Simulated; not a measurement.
# Molecular dynamics of Si2H6F2 (part 1 of 5)

System: Si2H6F2.
Method: RKS PBE/def2-SVP.

It belongs to a series of runs on one base structure; here: dynamics from the highest image of the converged band. Figures and captions count atoms from 1; the log counts them from 0 in places.

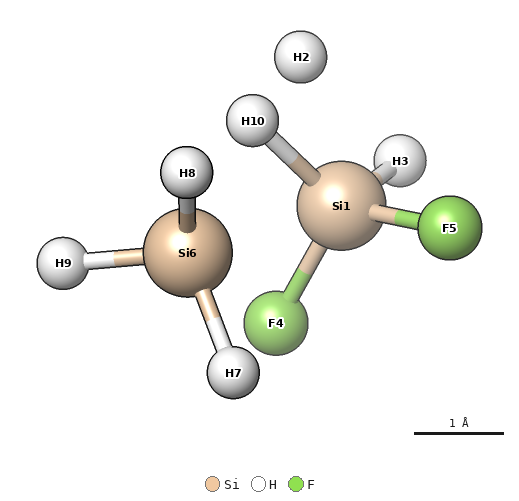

Figure 1. The structure as given in the input (ball-and-stick view, seen at a tilt; atoms are numbered from 1 in the order of the input).

**Key numbers**

```csv
quantity,value
outcome,finished
mean temperature over the second half,2152 K
trajectory,"200 steps, 100 fs"
ensemble,nve
temperature in the input,300.0 K
time step,0.5 fs
potential energy (last step),−21265.1321 eV
mean-field energy (last step),−21265.1321 eV
largest force (length of the vector) (last step),3.787 eV/Å
hardware,"2 threads of Arm Neoverse V2, 24 GiB of memory available, shared host"
wall time,4.4 min (CPU time 8.6 min)
peak memory,0.12 GiB
```

So short a trajectory is not equilibrated.

**The input**
```yaml
crystal:
  periodic: [false, false, false]
  atoms:
    - { symbol: Si, position_ang: [-0.133166, -0.017801, 0.03355] }
    - { symbol: H, position_ang: [0.3848, 0.133996, 1.694322] }
    - { symbol: H, position_ang: [1.294894, 0.312744, -0.258585] }
    - { symbol: F, position_ang: [-0.827692, 1.018212, -1.050114] }
    - { symbol: F, position_ang: [-0.26398, -1.621565, -0.246313] }
    - { symbol: Si, position_ang: [-2.566831, 0.022218, 0.95441] }
    - { symbol: H, position_ang: [-3.270836, -0.588522, -0.225575] }
    - { symbol: H, position_ang: [-2.862777, -0.814491, 2.17553] }
    - { symbol: H, position_ang: [-3.073298, 1.419765, 1.188453] }
    - { symbol: H, position_ang: [-0.700414, 0.135445, 1.53512] }
basis:
  gaussian: { orbitals: def2-SVP }
hamiltonian:
  xc: pbe
md:
  timestep: 0.5
  n_steps: 200
  ensemble: nve
  temperature: 300.0
  initial_velocities: maxwell_boltzmann
  seed: 9145
```

Command:
```bash
dft run input.yaml --threads 2 --pin off --max-ram 3072MiB --backend cpu --events-out ev --progress --plain --runs-dir out
```

**Log**
```
Engine: dft, aarch64-unknown-linux-gnu
Functional definition: PBE
  parameter kappa = 0.804
  parameter beta = 0.06672455060314922
  exchange = pbe_x(kappa = kappa, mu = beta*pi^2/3)
  correlation = pbe_c(beta = beta)
1036 factors; their error is unknown
mean field evaluation 1: about -21260.5605 eV, gradient 4.1e1 eV
mean field evaluation 2: about -21251.3761 eV, gradient 8.8e1 eV
mean field evaluation 4: about -21263.3776 eV, gradient 4.5e0 eV
mean field evaluation 8: about -21263.3393 eV, gradient 1.6e-1 eV
mean field evaluation 16: about -21263.3394 eV, gradient 1.2e-5 eV
mean field -21263.33937530 eV, -781.4133092333 hartree, gradient 1.2e-5 eV, S^2 0.000000; 0 other end points of the search recorded, 0 dependent functions left out
the calculation of the forces begins
reference -21263.33941098 eV, -781.4133105446 hartree; 26, 26 occupied and 68, 68 virtual orbitals, 1036 factors
md step     0: t =     0.00 fs  T =   300.0 K  F+E_penalty+E_count = -21263.33937530 eV  E_kin = 0.310224 eV  conserved = -21263.02915131 eV  (27 SCF iters)
these checks for a lower state are left out or cut short: starts, cluster_reference, orbital_swaps, neighbouring_geometries, increment
1036 factors; their error is unknown
mean field -21263.33268299 eV, -781.4130632955 hartree, gradient 1.3e-5 eV, S^2 0.000000; 0 other end points of the search recorded, 0 dependent functions left out
the calculation of the forces begins
reference -21263.33271869 eV, -781.4130646072 hartree; 26, 26 occupied and 68, 68 virtual orbitals, 1036 factors
md step     1: t =     0.50 fs  T =   293.6 K  F+E_penalty+E_count = -21263.33268299 eV  E_kin = 0.303607 eV  conserved = -21263.02907616 eV  (31 SCF iters)
[... from here on the SCF iterations and repeated set-up lines of each step are left out, up to the last step ...]
md step     2: t =     1.00 fs  T =   275.7 K  F+E_penalty+E_count = -21263.31399346 eV  E_kin = 0.285104 eV  conserved = -21263.02888985 eV  (31 SCF iters)
md step     3: t =     1.50 fs  T =   249.1 K  F+E_penalty+E_count = -21263.28623494 eV  E_kin = 0.257614 eV  conserved = -21263.02862127 eV  (31 SCF iters)
md step     4: t =     2.00 fs  T =   217.9 K  F+E_penalty+E_count = -21263.25364602 eV  E_kin = 0.225336 eV  conserved = -21263.02831043 eV  (31 SCF iters)
md step     5: t =     2.50 fs  T =   186.8 K  F+E_penalty+E_count = -21263.22114380 eV  E_kin = 0.193140 eV  conserved = -21263.02800405 eV  (31 SCF iters)
md step     6: t =     3.00 fs  T =   160.4 K  F+E_penalty+E_count = -21263.19357348 eV  E_kin = 0.165823 eV  conserved = -21263.02775097 eV  (31 SCF iters)
md step     7: t =     3.50 fs  T =   142.5 K  F+E_penalty+E_count = -21263.17493889 eV  E_kin = 0.147348 eV  conserved = -21263.02759078 eV  (31 SCF iters)
md step     8: t =     4.00 fs  T =   135.6 K  F+E_penalty+E_count = -21263.16777759 eV  E_kin = 0.140233 eV  conserved = -21263.02754455 eV  (31 SCF iters)
md step     9: t =     4.50 fs  T =   140.4 K  F+E_penalty+E_count = -21263.17283234 eV  E_kin = 0.145224 eV  conserved = -21263.02760869 eV  (30 SCF iters)
md step    10: t =     5.00 fs  T =   156.0 K  F+E_penalty+E_count = -21263.18910263 eV  E_kin = 0.161346 eV  conserved = -21263.02775693 eV  (30 SCF iters)
md step    11: t =     5.50 fs  T =   180.2 K  F+E_penalty+E_count = -21263.21424204 eV  E_kin = 0.186291 eV  conserved = -21263.02795097 eV  (30 SCF iters)
md step    12: t =     6.00 fs  T =   209.9 K  F+E_penalty+E_count = -21263.24515886 eV  E_kin = 0.217009 eV  conserved = -21263.02814963 eV  (30 SCF iters)
md step    13: t =     6.50 fs  T =   242.1 K  F+E_penalty+E_count = -21263.27865896 eV  E_kin = 0.250338 eV  conserved = -21263.02832054 eV  (30 SCF iters)
md step    14: t =     7.00 fs  T =   274.2 K  F+E_penalty+E_count = -21263.31198812 eV  E_kin = 0.283548 eV  conserved = -21263.02844034 eV  (30 SCF iters)
md step    15: t =     7.50 fs  T =   304.4 K  F+E_penalty+E_count = -21263.34322822 eV  E_kin = 0.314733 eV  conserved = -21263.02849528 eV  (30 SCF iters)
md step    16: t =     8.00 fs  T =   331.8 K  F+E_penalty+E_count = -21263.37154778 eV  E_kin = 0.343070 eV  conserved = -21263.02847736 eV  (30 SCF iters)
md step    17: t =     8.50 fs  T =   356.8 K  F+E_penalty+E_count = -21263.39734228 eV  E_kin = 0.368957 eV  conserved = -21263.02838555 eV  (28 SCF iters)
md step    18: t =     9.00 fs  T =   381.0 K  F+E_penalty+E_count = -21263.42226339 eV  E_kin = 0.394033 eV  conserved = -21263.02823055 eV  (30 SCF iters)
md step    19: t =     9.50 fs  T =   407.2 K  F+E_penalty+E_count = -21263.44907450 eV  E_kin = 0.421035 eV  conserved = -21263.02803983 eV  (29 SCF iters)
md step    20: t =    10.00 fs  T =   438.4 K  F+E_penalty+E_count = -21263.48122393 eV  E_kin = 0.453355 eV  conserved = -21263.02786859 eV  (29 SCF iters)
md step    21: t =    10.50 fs  T =   477.9 K  F+E_penalty+E_count = -21263.52200700 eV  E_kin = 0.494205 eV  conserved = -21263.02780167 eV  (29 SCF iters)
md step    22: t =    11.00 fs  T =   527.4 K  F+E_penalty+E_count = -21263.57330373 eV  E_kin = 0.545364 eV  conserved = -21263.02794003 eV  (29 SCF iters)
md step    23: t =    11.50 fs  T =   585.8 K  F+E_penalty+E_count = -21263.63411339 eV  E_kin = 0.605748 eV  conserved = -21263.02836566 eV  (28 SCF iters)
md step    24: t =    12.00 fs  T =   648.2 K  F+E_penalty+E_count = -21263.69942093 eV  E_kin = 0.670335 eV  conserved = -21263.02908588 eV  (28 SCF iters)
md step    25: t =    12.50 fs  T =   706.2 K  F+E_penalty+E_count = -21263.76019874 eV  E_kin = 0.730220 eV  conserved = -21263.02997875 eV  (28 SCF iters)
md step    26: t =    13.00 fs  T =   749.0 K  F+E_penalty+E_count = -21263.80532225 eV  E_kin = 0.774551 eV  conserved = -21263.03077150 eV  (28 SCF iters)
md step    27: t =    13.50 fs  T =   768.3 K  F+E_penalty+E_count = -21263.82562632 eV  E_kin = 0.794525 eV  conserved = -21263.03110087 eV  (28 SCF iters)
md step    28: t =    14.00 fs  T =   762.5 K  F+E_penalty+E_count = -21263.81913164 eV  E_kin = 0.788456 eV  conserved = -21263.03067610 eV  (28 SCF iters)
md step    29: t =    14.50 fs  T =   740.2 K  F+E_penalty+E_count = -21263.79494501 eV  E_kin = 0.765424 eV  conserved = -21263.02952096 eV  (28 SCF iters)
md step    30: t =    15.00 fs  T =   719.8 K  F+E_penalty+E_count = -21263.77242161 eV  E_kin = 0.744310 eV  conserved = -21263.02811116 eV  (27 SCF iters)
md step    31: t =    15.50 fs  T =   722.1 K  F+E_penalty+E_count = -21263.77385566 eV  E_kin = 0.746667 eV  conserved = -21263.02718872 eV  (27 SCF iters)
md step    32: t =    16.00 fs  T =   760.4 K  F+E_penalty+E_count = -21263.81357973 eV  E_kin = 0.786308 eV  conserved = -21263.02727215 eV  (28 SCF iters)
md step    33: t =    16.50 fs  T =   833.8 K  F+E_penalty+E_count = -21263.89044857 eV  E_kin = 0.862178 eV  conserved = -21263.02827048 eV  (29 SCF iters)
md step    34: t =    17.00 fs  T =   927.9 K  F+E_penalty+E_count = -21263.98915278 eV  E_kin = 0.959571 eV  conserved = -21263.02958187 eV  (27 SCF iters)
md step    35: t =    17.50 fs  T =  1023.5 K  F+E_penalty+E_count = -21264.08895939 eV  E_kin = 1.058387 eV  conserved = -21263.03057240 eV  (27 SCF iters)
md step    36: t =    18.00 fs  T =  1104.6 K  F+E_penalty+E_count = -21264.17320961 eV  E_kin = 1.142263 eV  conserved = -21263.03094651 eV  (28 SCF iters)
md step    37: t =    18.50 fs  T =  1163.7 K  F+E_penalty+E_count = -21264.23414276 eV  E_kin = 1.203371 eV  conserved = -21263.03077187 eV  (25 SCF iters)
md step    38: t =    19.00 fs  T =  1201.2 K  F+E_penalty+E_count = -21264.27237877 eV  E_kin = 1.242089 eV  conserved = -21263.03028958 eV  (27 SCF iters)
md step    39: t =    19.50 fs  T =  1222.2 K  F+E_penalty+E_count = -21264.29361205 eV  E_kin = 1.263884 eV  conserved = -21263.02972851 eV  (28 SCF iters)
md step    40: t =    20.00 fs  T =  1233.9 K  F+E_penalty+E_count = -21264.30521187 eV  E_kin = 1.275982 eV  conserved = -21263.02923016 eV  (28 SCF iters)
md step    41: t =    20.50 fs  T =  1242.8 K  F+E_penalty+E_count = -21264.31399716 eV  E_kin = 1.285147 eV  conserved = -21263.02885017 eV  (28 SCF iters)
md step    42: t =    21.00 fs  T =  1253.9 K  F+E_penalty+E_count = -21264.32525426 eV  E_kin = 1.296661 eV  conserved = -21263.02859287 eV  (29 SCF iters)
md step    43: t =    21.50 fs  T =  1270.8 K  F+E_penalty+E_count = -21264.34255004 eV  E_kin = 1.314105 eV  conserved = -21263.02844488 eV  (29 SCF iters)
md step    44: t =    22.00 fs  T =  1295.3 K  F+E_penalty+E_count = -21264.36788021 eV  E_kin = 1.339494 eV  conserved = -21263.02838621 eV  (29 SCF iters)
md step    45: t =    22.50 fs  T =  1328.2 K  F+E_penalty+E_count = -21264.40191484 eV  E_kin = 1.373514 eV  conserved = -21263.02840082 eV  (29 SCF iters)
md step    46: t =    23.00 fs  T =  1369.1 K  F+E_penalty+E_count = -21264.44424024 eV  E_kin = 1.415769 eV  conserved = -21263.02847164 eV  (29 SCF iters)
md step    47: t =    23.50 fs  T =  1416.8 K  F+E_penalty+E_count = -21264.49361756 eV  E_kin = 1.465038 eV  conserved = -21263.02857913 eV  (29 SCF iters)
md step    48: t =    24.00 fs  T =  1469.5 K  F+E_penalty+E_count = -21264.54827752 eV  E_kin = 1.519575 eV  conserved = -21263.02870242 eV  (28 SCF iters)
md step    49: t =    24.50 fs  T =  1525.4 K  F+E_penalty+E_count = -21264.60625233 eV  E_kin = 1.577434 eV  conserved = -21263.02881847 eV  (28 SCF iters)
md step    50: t =    25.00 fs  T =  1582.9 K  F+E_penalty+E_count = -21264.66572757 eV  E_kin = 1.636817 eV  conserved = -21263.02891055 eV  (28 SCF iters)
md step    51: t =    25.50 fs  T =  1640.4 K  F+E_penalty+E_count = -21264.72532160 eV  E_kin = 1.696350 eV  conserved = -21263.02897156 eV  (28 SCF iters)
md step    52: t =    26.00 fs  T =  1697.3 K  F+E_penalty+E_count = -21264.78418648 eV  E_kin = 1.755170 eV  conserved = -21263.02901651 eV  (27 SCF iters)
md step    53: t =    26.50 fs  T =  1753.0 K  F+E_penalty+E_count = -21264.84179510 eV  E_kin = 1.812713 eV  conserved = -21263.02908168 eV  (27 SCF iters)
md step    54: t =    27.00 fs  T =  1806.6 K  F+E_penalty+E_count = -21264.89742188 eV  E_kin = 1.868213 eV  conserved = -21263.02920857 eV  (27 SCF iters)
md step    55: t =    27.50 fs  T =  1856.9 K  F+E_penalty+E_count = -21264.94956966 eV  E_kin = 1.920162 eV  conserved = -21263.02940766 eV  (25 SCF iters)
md step    56: t =    28.00 fs  T =  1901.4 K  F+E_penalty+E_count = -21264.99584982 eV  E_kin = 1.966222 eV  conserved = -21263.02962734 eV  (26 SCF iters)
md step    57: t =    28.50 fs  T =  1938.0 K  F+E_penalty+E_count = -21265.03376320 eV  E_kin = 2.004010 eV  conserved = -21263.02975342 eV  (26 SCF iters)
md step    58: t =    29.00 fs  T =  1965.7 K  F+E_penalty+E_count = -21265.06231490 eV  E_kin = 2.032642 eV  conserved = -21263.02967271 eV  (27 SCF iters)
md step    59: t =    29.50 fs  T =  1986.5 K  F+E_penalty+E_count = -21265.08354036 eV  E_kin = 2.054170 eV  conserved = -21263.02937044 eV  (27 SCF iters)
md step    60: t =    30.00 fs  T =  2005.2 K  F+E_penalty+E_count = -21265.10256136 eV  E_kin = 2.073575 eV  conserved = -21263.02898671 eV  (29 SCF iters)
md step    61: t =    30.50 fs  T =  2027.6 K  F+E_penalty+E_count = -21265.12545064 eV  E_kin = 2.096700 eV  conserved = -21263.02875048 eV  (29 SCF iters)
md step    62: t =    31.00 fs  T =  2057.0 K  F+E_penalty+E_count = -21265.15590531 eV  E_kin = 2.127092 eV  conserved = -21263.02881361 eV  (28 SCF iters)
md step    63: t =    31.50 fs  T =  2092.6 K  F+E_penalty+E_count = -21265.19307770 eV  E_kin = 2.163954 eV  conserved = -21263.02912353 eV  (29 SCF iters)
md step    64: t =    32.00 fs  T =  2130.3 K  F+E_penalty+E_count = -21265.23231526 eV  E_kin = 2.202852 eV  conserved = -21263.02946341 eV  (28 SCF iters)
md step    65: t =    32.50 fs  T =  2164.8 K  F+E_penalty+E_count = -21265.26824501 eV  E_kin = 2.238619 eV  conserved = -21263.02962558 eV  (28 SCF iters)
md step    66: t =    33.00 fs  T =  2193.5 K  F+E_penalty+E_count = -21265.29779801 eV  E_kin = 2.268242 eV  conserved = -21263.02955581 eV  (28 SCF iters)
md step    67: t =    33.50 fs  T =  2216.2 K  F+E_penalty+E_count = -21265.32111345 eV  E_kin = 2.291757 eV  conserved = -21263.02935677 eV  (28 SCF iters)
md step    68: t =    34.00 fs  T =  2234.8 K  F+E_penalty+E_count = -21265.34018563 eV  E_kin = 2.311002 eV  conserved = -21263.02918386 eV  (28 SCF iters)
md step    69: t =    34.50 fs  T =  2250.9 K  F+E_penalty+E_count = -21265.35670575 eV  E_kin = 2.327575 eV  conserved = -21263.02913063 eV  (29 SCF iters)
md step    70: t =    35.00 fs  T =  2264.3 K  F+E_penalty+E_count = -21265.37070544 eV  E_kin = 2.341513 eV  conserved = -21263.02919289 eV  (29 SCF iters)
md step    71: t =    35.50 fs  T =  2273.8 K  F+E_penalty+E_count = -21265.38060755 eV  E_kin = 2.351310 eV  conserved = -21263.02929721 eV  (28 SCF iters)
md step    72: t =    36.00 fs  T =  2277.3 K  F+E_penalty+E_count = -21265.38427901 eV  E_kin = 2.354917 eV  conserved = -21263.02936221 eV  (28 SCF iters)
md step    73: t =    36.50 fs  T =  2273.4 K  F+E_penalty+E_count = -21265.38023349 eV  E_kin = 2.350892 eV  conserved = -21263.02934136 eV  (26 SCF iters)
md step    74: t =    37.00 fs  T =  2262.0 K  F+E_penalty+E_count = -21265.36834737 eV  E_kin = 2.339114 eV  conserved = -21263.02923322 eV  (28 SCF iters)
md step    75: t =    37.50 fs  T =  2244.4 K  F+E_penalty+E_count = -21265.34991360 eV  E_kin = 2.320844 eV  conserved = -21263.02906930 eV  (29 SCF iters)
md step    76: t =    38.00 fs  T =  2222.6 K  F+E_penalty+E_count = -21265.32721112 eV  E_kin = 2.298323 eV  conserved = -21263.02888848 eV  (28 SCF iters)
md step    77: t =    38.50 fs  T =  2199.2 K  F+E_penalty+E_count = -21265.30291472 eV  E_kin = 2.274191 eV  conserved = -21263.02872376 eV  (29 SCF iters)
md step    78: t =    39.00 fs  T =  2176.8 K  F+E_penalty+E_count = -21265.27959439 eV  E_kin = 2.251003 eV  conserved = -21263.02859140 eV  (29 SCF iters)
md step    79: t =    39.50 fs  T =  2157.4 K  F+E_penalty+E_count = -21265.25945347 eV  E_kin = 2.230964 eV  conserved = -21263.02848964 eV  (29 SCF iters)
md step    80: t =    40.00 fs  T =  2142.9 K  F+E_penalty+E_count = -21265.24432064 eV  E_kin = 2.215912 eV  conserved = -21263.02840837 eV  (29 SCF iters)
md step    81: t =    40.50 fs  T =  2134.7 K  F+E_penalty+E_count = -21265.23577879 eV  E_kin = 2.207439 eV  conserved = -21263.02833987 eV  (29 SCF iters)
md step    82: t =    41.00 fs  T =  2134.2 K  F+E_penalty+E_count = -21265.23523727 eV  E_kin = 2.206941 eV  conserved = -21263.02829613 eV  (29 SCF iters)
md step    83: t =    41.50 fs  T =  2142.4 K  F+E_penalty+E_count = -21265.24370783 eV  E_kin = 2.215387 eV  conserved = -21263.02832078 eV  (28 SCF iters)
md step    84: t =    42.00 fs  T =  2159.1 K  F+E_penalty+E_count = -21265.26113505 eV  E_kin = 2.232652 eV  conserved = -21263.02848318 eV  (29 SCF iters)
md step    85: t =    42.50 fs  T =  2182.2 K  F+E_penalty+E_count = -21265.28538980 eV  E_kin = 2.256543 eV  conserved = -21263.02884679 eV  (29 SCF iters)
md step    86: t =    43.00 fs  T =  2206.8 K  F+E_penalty+E_count = -21265.31140286 eV  E_kin = 2.281985 eV  conserved = -21263.02941777 eV  (29 SCF iters)
md step    87: t =    43.50 fs  T =  2225.3 K  F+E_penalty+E_count = -21265.33118958 eV  E_kin = 2.301093 eV  conserved = -21263.03009665 eV  (29 SCF iters)
md step    88: t =    44.00 fs  T =  2228.8 K  F+E_penalty+E_count = -21265.33542205 eV  E_kin = 2.304743 eV  conserved = -21263.03067861 eV  (29 SCF iters)
md step    89: t =    44.50 fs  T =  2210.3 K  F+E_penalty+E_count = -21265.31653760 eV  E_kin = 2.285626 eV  conserved = -21263.03091205 eV  (29 SCF iters)
md step    90: t =    45.00 fs  T =  2167.9 K  F+E_penalty+E_count = -21265.27240515 eV  E_kin = 2.241779 eV  conserved = -21263.03062613 eV  (29 SCF iters)
md step    91: t =    45.50 fs  T =  2107.0 K  F+E_penalty+E_count = -21265.20866718 eV  E_kin = 2.178803 eV  conserved = -21263.02986397 eV  (29 SCF iters)
md step    92: t =    46.00 fs  T =  2039.5 K  F+E_penalty+E_count = -21265.13787652 eV  E_kin = 2.108959 eV  conserved = -21263.02891793 eV  (26 SCF iters)
md step    93: t =    46.50 fs  T =  1979.4 K  F+E_penalty+E_count = -21265.07505293 eV  E_kin = 2.046867 eV  conserved = -21263.02818582 eV  (29 SCF iters)
md step    94: t =    47.00 fs  T =  1937.8 K  F+E_penalty+E_count = -21265.03177345 eV  E_kin = 2.003846 eV  conserved = -21263.02792721 eV  (28 SCF iters)
md step    95: t =    47.50 fs  T =  1918.8 K  F+E_penalty+E_count = -21265.01227994 eV  E_kin = 1.984163 eV  conserved = -21263.02811708 eV  (28 SCF iters)
md step    96: t =    48.00 fs  T =  1919.7 K  F+E_penalty+E_count = -21265.01367705 eV  E_kin = 1.985146 eV  conserved = -21263.02853154 eV  (28 SCF iters)
md step    97: t =    48.50 fs  T =  1934.3 K  F+E_penalty+E_count = -21265.02912852 eV  E_kin = 2.000181 eV  conserved = -21263.02894713 eV  (27 SCF iters)
md step    98: t =    49.00 fs  T =  1955.3 K  F+E_penalty+E_count = -21265.05122862 eV  E_kin = 2.021962 eV  conserved = -21263.02926675 eV  (29 SCF iters)
md step    99: t =    49.50 fs  T =  1976.8 K  F+E_penalty+E_count = -21265.07368708 eV  E_kin = 2.044189 eV  conserved = -21263.02949777 eV  (29 SCF iters)
md step   100: t =    50.00 fs  T =  1993.9 K  F+E_penalty+E_count = -21265.09150628 eV  E_kin = 2.061840 eV  conserved = -21263.02966635 eV  (29 SCF iters)
md step   101: t =    50.50 fs  T =  2002.8 K  F+E_penalty+E_count = -21265.10078346 eV  E_kin = 2.071016 eV  conserved = -21263.02976700 eV  (29 SCF iters)
md step   102: t =    51.00 fs  T =  2000.9 K  F+E_penalty+E_count = -21265.09884252 eV  E_kin = 2.069065 eV  conserved = -21263.02977727 eV  (29 SCF iters)
md step   103: t =    51.50 fs  T =  1987.2 K  F+E_penalty+E_count = -21265.08459571 eV  E_kin = 2.054914 eV  conserved = -21263.02968193 eV  (29 SCF iters)
md step   104: t =    52.00 fs  T =  1962.4 K  F+E_penalty+E_count = -21265.05876611 eV  E_kin = 2.029275 eV  conserved = -21263.02949068 eV  (29 SCF iters)
md step   105: t =    52.50 fs  T =  1928.8 K  F+E_penalty+E_count = -21265.02373300 eV  E_kin = 1.994496 eV  conserved = -21263.02923666 eV  (28 SCF iters)
md step   106: t =    53.00 fs  T =  1889.7 K  F+E_penalty+E_count = -21264.98303558 eV  E_kin = 1.954077 eV  conserved = -21263.02895902 eV  (29 SCF iters)
md step   107: t =    53.50 fs  T =  1849.0 K  F+E_penalty+E_count = -21264.94074800 eV  E_kin = 1.912055 eV  conserved = -21263.02869317 eV  (29 SCF iters)
md step   108: t =    54.00 fs  T =  1810.8 K  F+E_penalty+E_count = -21264.90092405 eV  E_kin = 1.872465 eV  conserved = -21263.02845921 eV  (29 SCF iters)
```
